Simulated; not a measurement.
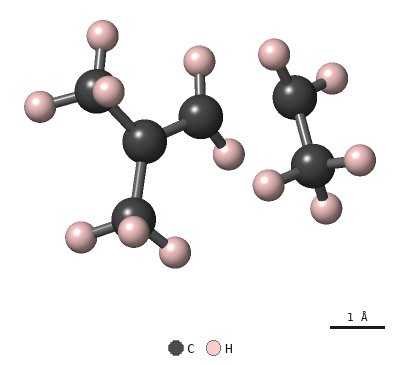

C$_{6}$H$_{13}$ (multiplicity 2) (coarse preliminary run), before the saddle-point search. A ball-and-stick model, seen face on.

The reaction that was planned forms C1–C5 (atoms numbered from 1 in input order).

These are results of an electronic-structure code, UKS PBE0-D4/def2-SVP, not measurements.

Input file:
```yaml
crystal:
  periodic: [false, false, false]
  atoms:
    - {symbol: C, position_ang: [-0.574079, 1.148664, -0.097877]}
    - {symbol: C, position_ang: [-0.879106, -0.058048, -0.711908]}
    - {symbol: C, position_ang: [-1.963683, -0.943422, -0.186209]}
    - {symbol: C, position_ang: [-0.054925, -0.601707, -1.835956]}
    - {symbol: C, position_ang: [0.802268, 0.807089, 1.582138]}
    - {symbol: C, position_ang: [2.021659, 0.138395, 1.039615]}
    - {symbol: H, position_ang: [-1.327986, 1.620097, 0.541709]}
    - {symbol: H, position_ang: [0.102915, 1.844104, -0.606354]}
    - {symbol: H, position_ang: [-1.541105, -1.824710, 0.334529]}
    - {symbol: H, position_ang: [-2.592267, -1.341159, -1.002260]}
    - {symbol: H, position_ang: [-2.616883, -0.418190, 0.526581]}
    - {symbol: H, position_ang: [0.794805, 0.052564, -2.080637]}
    - {symbol: H, position_ang: [-0.664610, -0.721973, -2.751551]}
    - {symbol: H, position_ang: [0.343345, -1.606450, -1.601204]}
    - {symbol: H, position_ang: [0.917354, 1.841085, 1.930066]}
    - {symbol: H, position_ang: [0.158856, 0.200760, 2.231452]}
    - {symbol: H, position_ang: [1.778325, -0.824438, 0.562594]}
    - {symbol: H, position_ang: [2.533997, 0.763958, 0.290273]}
    - {symbol: H, position_ang: [2.761319, -0.076619, 1.835096]}
basis:
  gaussian: {orbitals: def2-SVP}
magnetization: {spin_polarized: true, initial_magnetization: 1}
hamiltonian: {xc: pbe0, dispersion: d4}
saddle:
  f_tol: 0.03
  max_steps: 150
  mode_guess:
    - [0.6260, -0.1554, 0.7642]
    - [0.0000, 0.0000, 0.0000]
    - [0.0000, 0.0000, 0.0000]
    - [0.0000, 0.0000, 0.0000]
    - [-0.6260, 0.1554, -0.7642]
    - [0.0000, 0.0000, 0.0000]
    - [0.0000, 0.0000, 0.0000]
    - [0.0000, 0.0000, 0.0000]
    - [0.0000, 0.0000, 0.0000]
    - [0.0000, 0.0000, 0.0000]
    - [0.0000, 0.0000, 0.0000]
    - [0.0000, 0.0000, 0.0000]
    - [0.0000, 0.0000, 0.0000]
    - [0.0000, 0.0000, 0.0000]
    - [0.0000, 0.0000, 0.0000]
    - [0.0000, 0.0000, 0.0000]
    - [0.0000, 0.0000, 0.0000]
    - [0.0000, 0.0000, 0.0000]
    - [0.0000, 0.0000, 0.0000]
```

Q: Predict the outcome.

A: The atom that moves furthest after the best rigid fit is H17 (0.28 Å). Largest moves by element: H 0.28 Å, C 0.12 Å. Near-neighbour distances that change, for instance: C1–C5 2.199 → 2.367 Å, C1–C2 1.388 → 1.360 Å, C5–C6 1.493 → 1.487 Å. The search converged after 21 steps with a largest force component of 0.0017 eV/Å and a curvature of −5.41 eV/Å² along the mode that it followed.

The structure at the end:

```xyz
19

C    -0.6561    1.1671   -0.1488
C    -0.8814   -0.0422   -0.7289
C    -1.9248   -0.9810   -0.2089
C    -0.0425   -0.5458   -1.8619
C     0.8692    0.8838    1.6385
C     1.9718    0.0513    1.0896
H    -1.3583    1.5720    0.5839
H     0.0404    1.8770   -0.6029
H    -1.4667   -1.9062    0.1864
H    -2.6142   -1.2981   -1.0110
H    -2.5214   -0.5289    0.5963
H     0.7067    0.1927   -2.1809
H    -0.6682   -0.7984   -2.7365
H     0.4901   -1.4746   -1.5880
H     1.0493    1.9510    1.8045
H     0.1700    0.4199    2.3411
H     1.6086   -0.9333    0.7546
H     2.4653    0.5352    0.2311
H     2.7624   -0.1416    1.8419
```

After the run, drawn alike:

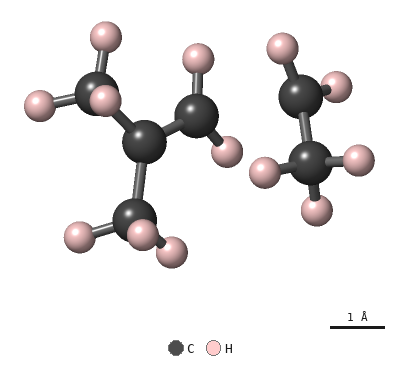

Run time: the run behind this (19 atoms in its input) took 4 min (wall time) on one NVIDIA H100 GPU, with 2 threads (processor not recorded). The GPU was shared, so the time is rough. The program was a development build.
